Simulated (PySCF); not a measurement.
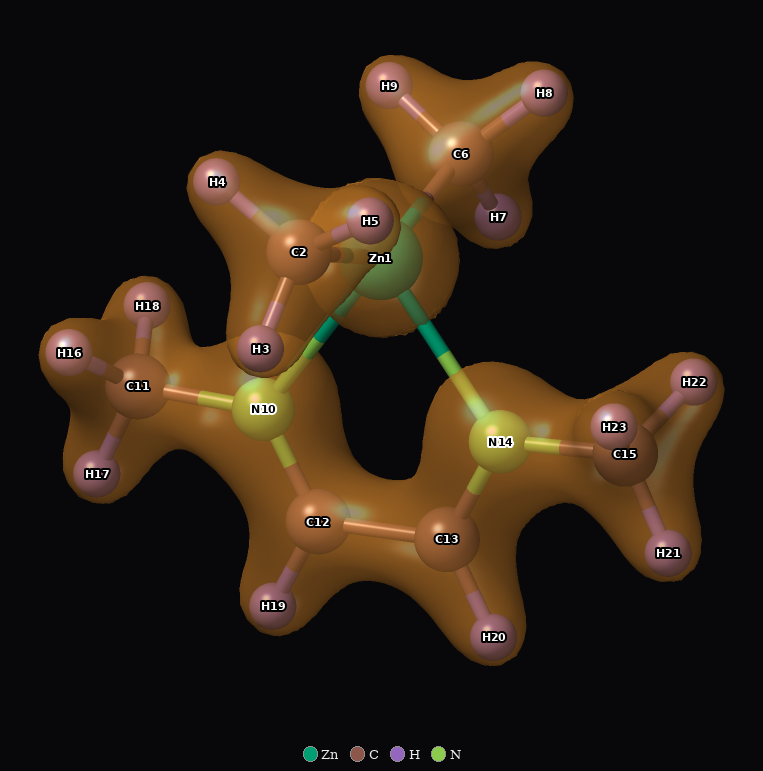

*C6H14N2Zn (ZnMe2(dadMe)). Isosurface of the total electron density at 0.8 e/Å³ (orange), seen at a tilt.*

Geometry: PBE0-D3(BJ)/def2-SVP.

Computed with PBE0/def2-SVPD, SCF density, gas phase (PySCF).

```csv
atom,x (Å),y (Å),z (Å)
Zn,0.8878,-0.0058,0.6264
C,0.2555,-0.0464,2.5260
H,-0.8413,0.0533,2.6060
H,0.7009,0.7673,3.1245
H,0.5326,-0.9896,3.0291
C,2.4720,0.0340,-0.5980
H,2.1818,-0.0253,-1.6618
H,3.1701,-0.7984,-0.4031
H,3.0546,0.9639,-0.4726
N,-0.5618,1.3492,-0.3925
C,-0.5071,2.7789,-0.3546
C,-1.4703,0.7408,-1.0436
C,-1.4791,-0.7281,-1.0452
N,-0.5691,-1.3485,-0.4076
C,-0.5350,-2.7786,-0.3660
H,-0.5660,3.1094,0.6947
H,-1.3078,3.2672,-0.9380
H,0.4739,3.1078,-0.7326
H,-2.2557,1.2746,-1.6070
H,-2.2787,-1.2510,-1.5990
H,-1.3493,-3.2569,-0.9389
H,0.4365,-3.1240,-0.7536
H,-0.5871,-3.1041,0.6855
```

How is the density connected at this value?

At this value the surface falls into four separate pieces. It bridges the sampled C–N (1.27 Å) and C–C (1.47 Å) contacts, where the density stays above the isovalue. It is pinched off along the sampled C–Zn (2.00 Å) and Zn–N (2.23 Å) contacts. On the grid the lowest density along these lines, outside the cores, is 2.6 e/Å³ (C–N, 1.27 Å), 1.9 e/Å³ (C–C, 1.47 Å), 0.67 e/Å³ (C–Zn, 2.00 Å) and 0.34 e/Å³ (Zn–N, 2.23 Å).

Run time: the TDDFT PBE0/def2-SVPD run behind this (23 atoms in its input) needed 76 s of wall time on 2 threads of Intel Xeon at 2.6 GHz, with a peak memory of 1.9 GiB. The host was shared with other jobs.
